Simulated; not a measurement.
## Molecular dynamics of C₄H₁₂O₄Si (part 1 of 2)

- system: C₄H₁₂O₄Si
- method: RKS PBE0/STO-3G

It belongs to a series of runs on one base structure; here: dynamics from the last frame of an earlier run. Figures and captions count atoms from 1; the log counts them from 0 in places.

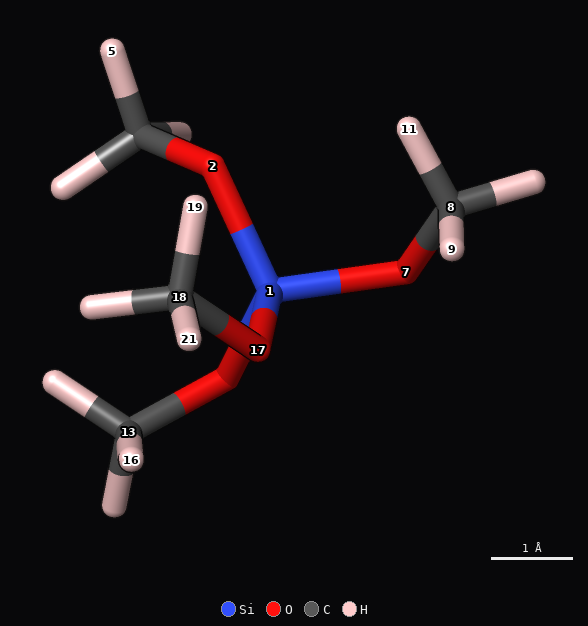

*The starting structure (stick view, seen at a tilt; atoms are numbered from 1 in the order of the input).*

Bond lengths as drawn: C–H 1.08 to 1.16 Å, C–O 1.44 to 1.48 Å and O–Si 1.71 to 1.72 Å.

### Input file
```yaml
crystal:
  periodic: [false, false, false]
  atoms:
    - { symbol: Si, position_ang: [-0.126008, -0.154884, -0.107914] }
    - { symbol: O, position_ang: [-0.11908, -0.776695, 1.479972] }
    - { symbol: C, position_ang: [-0.627175, 0.083614, 2.51205] }
    - { symbol: H, position_ang: [-1.748959, 0.350793, 2.41136] }
    - { symbol: H, position_ang: [-0.524214, -0.528184, 3.458376] }
    - { symbol: H, position_ang: [-0.066793, 1.081467, 2.60929] }
    - { symbol: O, position_ang: [1.508582, 0.089644, -0.56747] }
    - { symbol: C, position_ang: [2.219977, -1.199777, -0.455021] }
    - { symbol: H, position_ang: [1.890605, -1.968394, -1.192964] }
    - { symbol: H, position_ang: [3.283555, -1.068725, -0.587644] }
    - { symbol: H, position_ang: [2.143985, -1.711164, 0.526516] }
    - { symbol: O, position_ang: [-0.91981, 1.341798, -0.415645] }
    - { symbol: C, position_ang: [-2.34601, 1.080434, -0.574266] }
    - { symbol: H, position_ang: [-2.888542, 0.96703, 0.376569] }
    - { symbol: H, position_ang: [-2.820477, 1.934794, -1.08612] }
    - { symbol: H, position_ang: [-2.586947, 0.206743, -1.184782] }
    - { symbol: O, position_ang: [-0.758338, -1.395748, -1.104245] }
    - { symbol: C, position_ang: [-1.4488, -2.433787, -0.37447] }
    - { symbol: H, position_ang: [-0.816729, -2.929178, 0.430667] }
    - { symbol: H, position_ang: [-2.426843, -2.081995, 0.100926] }
    - { symbol: H, position_ang: [-1.682627, -3.207977, -1.156429] }
basis:
  gaussian: { orbitals: STO-3G }
hamiltonian:
  xc: pbe0
md:
  timestep: 0.5
  n_steps: 150
  ensemble: nve
  temperature: 200.0
  initial_velocities: maxwell_boltzmann
  seed: 49718
```

Run on 1 thread of Arm Neoverse V2, 24 GiB of memory available, shared host.

Launched with:
```bash
dft run input.yaml --threads 1 --pin off --max-ram 2048MiB --backend cpu --events-out ev --progress --plain --runs-dir out
```

### The program's output
```
Engine: dft, aarch64-unknown-linux-gnu
Functional definition: PBE0
  parameter a = 0.25
  parameter kappa = 0.804
  parameter beta = 0.06672455060314922
  exchange = (1 - a)*pbe_x(kappa = kappa, mu = beta*pi^2/3) + a*exact_x
  correlation = pbe_c(beta = beta)
930 factors; integrals over basis functions are off by at most 9.6e-6 eV
mean field evaluation 1: about -20134.7750 eV, gradient 3.7e1 eV
mean field evaluation 2: about -20134.8355 eV, gradient 3.9e1 eV
mean field evaluation 4: about -20139.2424 eV, gradient 1.7e0 eV
mean field evaluation 8: about -20139.1808 eV, gradient 5.5e-2 eV
mean field evaluation 16: about -20139.1809 eV, gradient 3.1e-5 eV
mean field -20139.18085898 eV, -740.1012457403 hartree, gradient 3.1e-5 eV, S^2 0.000000; 0 other end points of the search recorded, 0 dependent functions left out
the calculation of the forces begins
reference -20139.18088431 eV, -740.1012466712 hartree; 41, 41 occupied and 20, 20 virtual orbitals, 930 factors
md step     0: t =     0.00 fs  T =   200.0 K  F+E_penalty+E_count = -20139.18085898 eV  E_kin = 0.491188 eV  conserved = -20138.68967098 eV  (25 SCF iters)
these checks for a lower state are left out or cut short: starts, cluster_reference, orbital_swaps, neighbouring_geometries, increment
930 factors; integrals over basis functions are off by at most 9.6e-6 eV
mean field -20139.13154675 eV, -740.0994335495 hartree, gradient 1.3e-5 eV, S^2 0.000000; 0 other end points of the search recorded, 0 dependent functions left out
the calculation of the forces begins
reference -20139.13157207 eV, -740.0994344798 hartree; 41, 41 occupied and 20, 20 virtual orbitals, 930 factors
md step     1: t =     0.50 fs  T =   180.3 K  F+E_penalty+E_count = -20139.13154675 eV  E_kin = 0.442872 eV  conserved = -20138.68867523 eV  (28 SCF iters)
[... from here on the SCF iterations and repeated set-up lines of each step are left out, up to the last step ...]
md step     2: t =     1.00 fs  T =   168.0 K  F+E_penalty+E_count = -20139.10077819 eV  E_kin = 0.412654 eV  conserved = -20138.68812468 eV  (28 SCF iters)
md step     3: t =     1.50 fs  T =   166.5 K  F+E_penalty+E_count = -20139.09708719 eV  E_kin = 0.408854 eV  conserved = -20138.68823350 eV  (28 SCF iters)
md step     4: t =     2.00 fs  T =   175.0 K  F+E_penalty+E_count = -20139.11872462 eV  E_kin = 0.429741 eV  conserved = -20138.68898405 eV  (27 SCF iters)
md step     5: t =     2.50 fs  T =   188.9 K  F+E_penalty+E_count = -20139.15396697 eV  E_kin = 0.463843 eV  conserved = -20138.69012383 eV  (28 SCF iters)
md step     6: t =     3.00 fs  T =   201.1 K  F+E_penalty+E_count = -20139.18509034 eV  E_kin = 0.493838 eV  conserved = -20138.69125202 eV  (28 SCF iters)
md step     7: t =     3.50 fs  T =   204.7 K  F+E_penalty+E_count = -20139.19470583 eV  E_kin = 0.502763 eV  conserved = -20138.69194281 eV  (27 SCF iters)
md step     8: t =     4.00 fs  T =   195.7 K  F+E_penalty+E_count = -20139.17244060 eV  E_kin = 0.480555 eV  conserved = -20138.69188554 eV  (28 SCF iters)
md step     9: t =     4.50 fs  T =   174.5 K  F+E_penalty+E_count = -20139.11970321 eV  E_kin = 0.428682 eV  conserved = -20138.69102137 eV  (28 SCF iters)
md step    10: t =     5.00 fs  T =   146.9 K  F+E_penalty+E_count = -20139.05042599 eV  E_kin = 0.360803 eV  conserved = -20138.68962281 eV  (28 SCF iters)
md step    11: t =     5.50 fs  T =   121.5 K  F+E_penalty+E_count = -20138.98666607 eV  E_kin = 0.298430 eV  conserved = -20138.68823597 eV  (28 SCF iters)
md step    12: t =     6.00 fs  T =   106.9 K  F+E_penalty+E_count = -20138.95009440 eV  E_kin = 0.262640 eV  conserved = -20138.68745448 eV  (22 SCF iters)
md step    13: t =     6.50 fs  T =   108.0 K  F+E_penalty+E_count = -20138.95286566 eV  E_kin = 0.265237 eV  conserved = -20138.68762817 eV  (21 SCF iters)
md step    14: t =     7.00 fs  T =   123.6 K  F+E_penalty+E_count = -20138.99227306 eV  E_kin = 0.303592 eV  conserved = -20138.68868094 eV  (28 SCF iters)
md step    15: t =     7.50 fs  T =   147.3 K  F+E_penalty+E_count = -20139.05190209 eV  E_kin = 0.361745 eV  conserved = -20138.69015755 eV  (28 SCF iters)
md step    16: t =     8.00 fs  T =   169.9 K  F+E_penalty+E_count = -20139.10862897 eV  E_kin = 0.417178 eV  conserved = -20138.69145131 eV  (28 SCF iters)
md step    17: t =     8.50 fs  T =   183.2 K  F+E_penalty+E_count = -20139.14201928 eV  E_kin = 0.449944 eV  conserved = -20138.69207552 eV  (28 SCF iters)
md step    18: t =     9.00 fs  T =   183.3 K  F+E_penalty+E_count = -20139.14197250 eV  E_kin = 0.450132 eV  conserved = -20138.69184018 eV  (25 SCF iters)
md step    19: t =     9.50 fs  T =   171.4 K  F+E_penalty+E_count = -20139.11180520 eV  E_kin = 0.420919 eV  conserved = -20138.69088658 eV  (27 SCF iters)
md step    20: t =    10.00 fs  T =   153.3 K  F+E_penalty+E_count = -20139.06614649 eV  E_kin = 0.376543 eV  conserved = -20138.68960323 eV  (28 SCF iters)
md step    21: t =    10.50 fs  T =   137.0 K  F+E_penalty+E_count = -20139.02491381 eV  E_kin = 0.336444 eV  conserved = -20138.68846954 eV  (28 SCF iters)
md step    22: t =    11.00 fs  T =   129.4 K  F+E_penalty+E_count = -20139.00580076 eV  E_kin = 0.317918 eV  conserved = -20138.68788325 eV  (28 SCF iters)
md step    23: t =    11.50 fs  T =   134.4 K  F+E_penalty+E_count = -20139.01800509 eV  E_kin = 0.329976 eV  conserved = -20138.68802907 eV  (28 SCF iters)
md step    24: t =    12.00 fs  T =   150.8 K  F+E_penalty+E_count = -20139.05926170 eV  E_kin = 0.370420 eV  conserved = -20138.68884165 eV  (28 SCF iters)
md step    25: t =    12.50 fs  T =   173.8 K  F+E_penalty+E_count = -20139.11681979 eV  E_kin = 0.426763 eV  conserved = -20138.69005703 eV  (28 SCF iters)
md step    26: t =    13.00 fs  T =   195.6 K  F+E_penalty+E_count = -20139.17163526 eV  E_kin = 0.480341 eV  conserved = -20138.69129455 eV  (28 SCF iters)
md step    27: t =    13.50 fs  T =   208.6 K  F+E_penalty+E_count = -20139.20443446 eV  E_kin = 0.512284 eV  conserved = -20138.69215005 eV  (28 SCF iters)
md step    28: t =    14.00 fs  T =   207.6 K  F+E_penalty+E_count = -20139.20215748 eV  E_kin = 0.509867 eV  conserved = -20138.69229023 eV  (28 SCF iters)
md step    29: t =    14.50 fs  T =   192.0 K  F+E_penalty+E_count = -20139.16313329 eV  E_kin = 0.471554 eV  conserved = -20138.69157935 eV  (28 SCF iters)
md step    30: t =    15.00 fs  T =   166.5 K  F+E_penalty+E_count = -20139.09899950 eV  E_kin = 0.408803 eV  conserved = -20138.69019641 eV  (28 SCF iters)
md step    31: t =    15.50 fs  T =   139.7 K  F+E_penalty+E_count = -20139.03167575 eV  E_kin = 0.343028 eV  conserved = -20138.68864767 eV  (28 SCF iters)
md step    32: t =    16.00 fs  T =   121.3 K  F+E_penalty+E_count = -20138.98538837 eV  E_kin = 0.297796 eV  conserved = -20138.68759204 eV  (28 SCF iters)
md step    33: t =    16.50 fs  T =   117.7 K  F+E_penalty+E_count = -20138.97652943 eV  E_kin = 0.289009 eV  conserved = -20138.68752030 eV  (28 SCF iters)
md step    34: t =    17.00 fs  T =   129.4 K  F+E_penalty+E_count = -20139.00619115 eV  E_kin = 0.317712 eV  conserved = -20138.68847900 eV  (28 SCF iters)
md step    35: t =    17.50 fs  T =   150.4 K  F+E_penalty+E_count = -20139.05949534 eV  E_kin = 0.369465 eV  conserved = -20138.69003072 eV  (28 SCF iters)
md step    36: t =    18.00 fs  T =   171.3 K  F+E_penalty+E_count = -20139.11228069 eV  E_kin = 0.420793 eV  conserved = -20138.69148782 eV  (24 SCF iters)
md step    37: t =    18.50 fs  T =   183.0 K  F+E_penalty+E_count = -20139.14166378 eV  E_kin = 0.449406 eV  conserved = -20138.69225744 eV  (28 SCF iters)
md step    38: t =    19.00 fs  T =   180.5 K  F+E_penalty+E_count = -20139.13526801 eV  E_kin = 0.443179 eV  conserved = -20138.69208886 eV  (28 SCF iters)
md step    39: t =    19.50 fs  T =   164.6 K  F+E_penalty+E_count = -20139.09526999 eV  E_kin = 0.404145 eV  conserved = -20138.69112453 eV  (28 SCF iters)
md step    40: t =    20.00 fs  T =   141.1 K  F+E_penalty+E_count = -20139.03635755 eV  E_kin = 0.346574 eV  conserved = -20138.68978308 eV  (28 SCF iters)
md step    41: t =    20.50 fs  T =   118.4 K  F+E_penalty+E_count = -20138.97931423 eV  E_kin = 0.290753 eV  conserved = -20138.68856106 eV  (27 SCF iters)
md step    42: t =    21.00 fs  T =   104.0 K  F+E_penalty+E_count = -20138.94325647 eV  E_kin = 0.255407 eV  conserved = -20138.68784910 eV  (22 SCF iters)
md step    43: t =    21.50 fs  T =   102.4 K  F+E_penalty+E_count = -20138.93941398 eV  E_kin = 0.251584 eV  conserved = -20138.68782957 eV  (21 SCF iters)
md step    44: t =    22.00 fs  T =   113.9 K  F+E_penalty+E_count = -20138.96814488 eV  E_kin = 0.279679 eV  conserved = -20138.68846564 eV  (28 SCF iters)
md step    45: t =    22.50 fs  T =   134.3 K  F+E_penalty+E_count = -20139.01942971 eV  E_kin = 0.329878 eV  conserved = -20138.68955216 eV  (28 SCF iters)
md step    46: t =    23.00 fs  T =   156.9 K  F+E_penalty+E_count = -20139.07614608 eV  E_kin = 0.385375 eV  conserved = -20138.69077148 eV  (28 SCF iters)
md step    47: t =    23.50 fs  T =   174.0 K  F+E_penalty+E_count = -20139.11919565 eV  E_kin = 0.427444 eV  conserved = -20138.69175143 eV  (28 SCF iters)
md step    48: t =    24.00 fs  T =   179.7 K  F+E_penalty+E_count = -20139.13346225 eV  E_kin = 0.441317 eV  conserved = -20138.69214527 eV  (28 SCF iters)
md step    49: t =    24.50 fs  T =   171.6 K  F+E_penalty+E_count = -20139.11323596 eV  E_kin = 0.421487 eV  conserved = -20138.69174858 eV  (27 SCF iters)
md step    50: t =    25.00 fs  T =   152.5 K  F+E_penalty+E_count = -20139.06524895 eV  E_kin = 0.374625 eV  conserved = -20138.69062433 eV  (28 SCF iters)
md step    51: t =    25.50 fs  T =   129.6 K  F+E_penalty+E_count = -20139.00744949 eV  E_kin = 0.318289 eV  conserved = -20138.68916099 eV  (28 SCF iters)
md step    52: t =    26.00 fs  T =   111.9 K  F+E_penalty+E_count = -20138.96279167 eV  E_kin = 0.274821 eV  conserved = -20138.68797063 eV  (28 SCF iters)
md step    53: t =    26.50 fs  T =   106.7 K  F+E_penalty+E_count = -20138.94976039 eV  E_kin = 0.262147 eV  conserved = -20138.68761312 eV  (28 SCF iters)
md step    54: t =    27.00 fs  T =   116.3 K  F+E_penalty+E_count = -20138.97385328 eV  E_kin = 0.285569 eV  conserved = -20138.68828436 eV  (26 SCF iters)
md step    55: t =    27.50 fs  T =   136.4 K  F+E_penalty+E_count = -20139.02467341 eV  E_kin = 0.334994 eV  conserved = -20138.68967988 eV  (28 SCF iters)
md step    56: t =    28.00 fs  T =   158.6 K  F+E_penalty+E_count = -20139.08059530 eV  E_kin = 0.389442 eV  conserved = -20138.69115362 eV  (28 SCF iters)
md step    57: t =    28.50 fs  T =   173.7 K  F+E_penalty+E_count = -20139.11862658 eV  E_kin = 0.426561 eV  conserved = -20138.69206549 eV  (28 SCF iters)
md step    58: t =    29.00 fs  T =   176.0 K  F+E_penalty+E_count = -20139.12424714 eV  E_kin = 0.432154 eV  conserved = -20138.69209319 eV  (28 SCF iters)
md step    59: t =    29.50 fs  T =   165.0 K  F+E_penalty+E_count = -20139.09652580 eV  E_kin = 0.405199 eV  conserved = -20138.69132661 eV  (28 SCF iters)
md step    60: t =    30.00 fs  T =   145.3 K  F+E_penalty+E_count = -20139.04694767 eV  E_kin = 0.356802 eV  conserved = -20138.69014605 eV  (27 SCF iters)
md step    61: t =    30.50 fs  T =   124.1 K  F+E_penalty+E_count = -20138.99368556 eV  E_kin = 0.304685 eV  conserved = -20138.68900039 eV  (28 SCF iters)
md step    62: t =    31.00 fs  T =   108.5 K  F+E_penalty+E_count = -20138.95463113 eV  E_kin = 0.266401 eV  conserved = -20138.68822975 eV  (28 SCF iters)
md step    63: t =    31.50 fs  T =   103.4 K  F+E_penalty+E_count = -20138.94193713 eV  E_kin = 0.253933 eV  conserved = -20138.68800400 eV  (21 SCF iters)
md step    64: t =    32.00 fs  T =   110.3 K  F+E_penalty+E_count = -20138.95916905 eV  E_kin = 0.270826 eV  conserved = -20138.68834319 eV  (21 SCF iters)
md step    65: t =    32.50 fs  T =   127.0 K  F+E_penalty+E_count = -20139.00092534 eV  E_kin = 0.311784 eV  conserved = -20138.68914090 eV  (28 SCF iters)
md step    66: t =    33.00 fs  T =   148.4 K  F+E_penalty+E_count = -20139.05456787 eV  E_kin = 0.364391 eV  conserved = -20138.69017679 eV  (28 SCF iters)
md step    67: t =    33.50 fs  T =   168.0 K  F+E_penalty+E_count = -20139.10381537 eV  E_kin = 0.412675 eV  conserved = -20138.69113995 eV  (28 SCF iters)
md step    68: t =    34.00 fs  T =   180.0 K  F+E_penalty+E_count = -20139.13371023 eV  E_kin = 0.442009 eV  conserved = -20138.69170073 eV  (28 SCF iters)
md step    69: t =    34.50 fs  T =   180.9 K  F+E_penalty+E_count = -20139.13580457 eV  E_kin = 0.444188 eV  conserved = -20138.69161610 eV  (28 SCF iters)
md step    70: t =    35.00 fs  T =   171.4 K  F+E_penalty+E_count = -20139.11185970 eV  E_kin = 0.421012 eV  conserved = -20138.69084764 eV  (28 SCF iters)
md step    71: t =    35.50 fs  T =   156.6 K  F+E_penalty+E_count = -20139.07424980 eV  E_kin = 0.384611 eV  conserved = -20138.68963927 eV  (27 SCF iters)
md step    72: t =    36.00 fs  T =   143.9 K  F+E_penalty+E_count = -20139.04198648 eV  E_kin = 0.353505 eV  conserved = -20138.68848134 eV  (28 SCF iters)
md step    73: t =    36.50 fs  T =   140.5 K  F+E_penalty+E_count = -20139.03306122 eV  E_kin = 0.345143 eV  conserved = -20138.68791781 eV  (28 SCF iters)
md step    74: t =    37.00 fs  T =   149.8 K  F+E_penalty+E_count = -20139.05613769 eV  E_kin = 0.367880 eV  conserved = -20138.68825723 eV  (26 SCF iters)
md step    75: t =    37.50 fs  T =   169.6 K  F+E_penalty+E_count = -20139.10593482 eV  E_kin = 0.416566 eV  conserved = -20138.68936909 eV  (28 SCF iters)
md step    76: t =    38.00 fs  T =   193.2 K  F+E_penalty+E_count = -20139.16525926 eV  E_kin = 0.474522 eV  conserved = -20138.69073710 eV  (28 SCF iters)
md step    77: t =    38.50 fs  T =   212.2 K  F+E_penalty+E_count = -20139.21284331 eV  E_kin = 0.521091 eV  conserved = -20138.69175266 eV  (28 SCF iters)
md step    78: t =    39.00 fs  T =   220.1 K  F+E_penalty+E_count = -20139.23263385 eV  E_kin = 0.540596 eV  conserved = -20138.69203766 eV  (28 SCF iters)
md step    79: t =    39.50 fs  T =   215.0 K  F+E_penalty+E_count = -20139.21971330 eV  E_kin = 0.528131 eV  conserved = -20138.69158213 eV  (28 SCF iters)
md step    80: t =    40.00 fs  T =   199.5 K  F+E_penalty+E_count = -20139.18068690 eV  E_kin = 0.490031 eV  conserved = -20138.69065597 eV  (28 SCF iters)
md step    81: t =    40.50 fs  T =   179.2 K  F+E_penalty+E_count = -20139.12969778 eV  E_kin = 0.440077 eV  conserved = -20138.68962081 eV  (28 SCF iters)
md step    82: t =    41.00 fs  T =   160.4 K  F+E_penalty+E_count = -20139.08283609 eV  E_kin = 0.394051 eV  conserved = -20138.68878503 eV  (28 SCF iters)
md step    83: t =    41.50 fs  T =   148.6 K  F+E_penalty+E_count = -20139.05320490 eV  E_kin = 0.364854 eV  conserved = -20138.68835107 eV  (28 SCF iters)
md step    84: t =    42.00 fs  T =   146.3 K  F+E_penalty+E_count = -20139.04760732 eV  E_kin = 0.359197 eV  conserved = -20138.68841019 eV  (28 SCF iters)
md step    85: t =    42.50 fs  T =   153.2 K  F+E_penalty+E_count = -20139.06506482 eV  E_kin = 0.376131 eV  conserved = -20138.68893345 eV  (28 SCF iters)
md step    86: t =    43.00 fs  T =   165.9 K  F+E_penalty+E_count = -20139.09730457 eV  E_kin = 0.407537 eV  conserved = -20138.68976731 eV  (28 SCF iters)
md step    87: t =    43.50 fs  T =   179.4 K  F+E_penalty+E_count = -20139.13124677 eV  E_kin = 0.440588 eV  conserved = -20138.69065871 eV  (27 SCF iters)
md step    88: t =    44.00 fs  T =   188.0 K  F+E_penalty+E_count = -20139.15305191 eV  E_kin = 0.461736 eV  conserved = -20138.69131596 eV  (28 SCF iters)
md step    89: t =    44.50 fs  T =   187.8 K  F+E_penalty+E_count = -20139.15273058 eV  E_kin = 0.461239 eV  conserved = -20138.69149169 eV  (28 SCF iters)
md step    90: t =    45.00 fs  T =   177.9 K  F+E_penalty+E_count = -20139.12799423 eV  E_kin = 0.436926 eV  conserved = -20138.69106791 eV  (27 SCF iters)
md step    91: t =    45.50 fs  T =   161.2 K  F+E_penalty+E_count = -20139.08597280 eV  E_kin = 0.395836 eV  conserved = -20138.69013674 eV  (27 SCF iters)
md step    92: t =    46.00 fs  T =   143.6 K  F+E_penalty+E_count = -20139.04161398 eV  E_kin = 0.352596 eV  conserved = -20138.68901764 eV  (27 SCF iters)
md step    93: t =    46.50 fs  T =   132.1 K  F+E_penalty+E_count = -20139.01250314 eV  E_kin = 0.324315 eV  conserved = -20138.68818846 eV  (26 SCF iters)
md step    94: t =    47.00 fs  T =   131.7 K  F+E_penalty+E_count = -20139.01150904 eV  E_kin = 0.323458 eV  conserved = -20138.68805107 eV  (28 SCF iters)
md step    95: t =    47.50 fs  T =   143.3 K  F+E_penalty+E_count = -20139.04068079 eV  E_kin = 0.351979 eV  conserved = -20138.68870203 eV  (28 SCF iters)
md step    96: t =    48.00 fs  T =   162.9 K  F+E_penalty+E_count = -20139.08991680 eV  E_kin = 0.400079 eV  conserved = -20138.68983741 eV  (28 SCF iters)
md step    97: t =    48.50 fs  T =   183.5 K  F+E_penalty+E_count = -20139.14155354 eV  E_kin = 0.450616 eV  conserved = -20138.69093726 eV  (28 SCF iters)
md step    98: t =    49.00 fs  T =   198.2 K  F+E_penalty+E_count = -20139.17826336 eV  E_kin = 0.486703 eV  conserved = -20138.69156001 eV  (28 SCF iters)
md step    99: t =    49.50 fs  T =   202.9 K  F+E_penalty+E_count = -20139.18990865 eV  E_kin = 0.498373 eV  conserved = -20138.69153529 eV  (28 SCF iters)
md step   100: t =    50.00 fs  T =   197.6 K  F+E_penalty+E_count = -20139.17636617 eV  E_kin = 0.485401 eV  conserved = -20138.69096467 eV  (28 SCF iters)
md step   101: t =    50.50 fs  T =   185.7 K  F+E_penalty+E_count = -20139.14616095 eV  E_kin = 0.456059 eV  conserved = -20138.69010155 eV  (28 SCF iters)
md step   102: t =    51.00 fs  T =   172.4 K  F+E_penalty+E_count = -20139.11259425 eV  E_kin = 0.423359 eV  conserved = -20138.68923553 eV  (28 SCF iters)
md step   103: t =    51.50 fs  T =   163.1 K  F+E_penalty+E_count = -20139.08915691 eV  E_kin = 0.400534 eV  conserved = -20138.68862301 eV  (28 SCF iters)
md step   104: t =    52.00 fs  T =   161.6 K  F+E_penalty+E_count = -20139.08542572 eV  E_kin = 0.396988 eV  conserved = -20138.68843741 eV  (28 SCF iters)
md step   105: t =    52.50 fs  T =   169.2 K  F+E_penalty+E_count = -20139.10430322 eV  E_kin = 0.415580 eV  conserved = -20138.68872338 eV  (28 SCF iters)
md step   106: t =    53.00 fs  T =   184.0 K  F+E_penalty+E_count = -20139.14129287 eV  E_kin = 0.451907 eV  conserved = -20138.68938594 eV  (28 SCF iters)
md step   107: t =    53.50 fs  T =   201.9 K  F+E_penalty+E_count = -20139.18598936 eV  E_kin = 0.495758 eV  conserved = -20138.69023156 eV  (28 SCF iters)
md step   108: t =    54.00 fs  T =   217.5 K  F+E_penalty+E_count = -20139.22520696 eV  E_kin = 0.534197 eV  conserved = -20138.69101007 eV  (28 SCF iters)
md step   109: t =    54.50 fs  T =   226.1 K  F+E_penalty+E_count = -20139.24687285 eV  E_kin = 0.555380 eV  conserved = -20138.69149240 eV  (28 SCF iters)
md step   110: t =    55.00 fs  T =   224.9 K  F+E_penalty+E_count = -20139.24374569 eV  E_kin = 0.552251 eV  conserved = -20138.69149477 eV  (28 SCF iters)
md step   111: t =    55.50 fs  T =   213.9 K  F+E_penalty+E_count = -20139.21626587 eV  E_kin = 0.525318 eV  conserved = -20138.69094783 eV  (28 SCF iters)
md step   112: t =    56.00 fs  T =   196.9 K  F+E_penalty+E_count = -20139.17346180 eV  E_kin = 0.483480 eV  conserved = -20138.68998167 eV  (26 SCF iters)
```

Run time: the PBE0/STO-3G dynamics run behind this (21 atoms in its input) took 18 min on one thread of Arm Neoverse V2. The machine was shared, so the time is rough. The program was a development build.
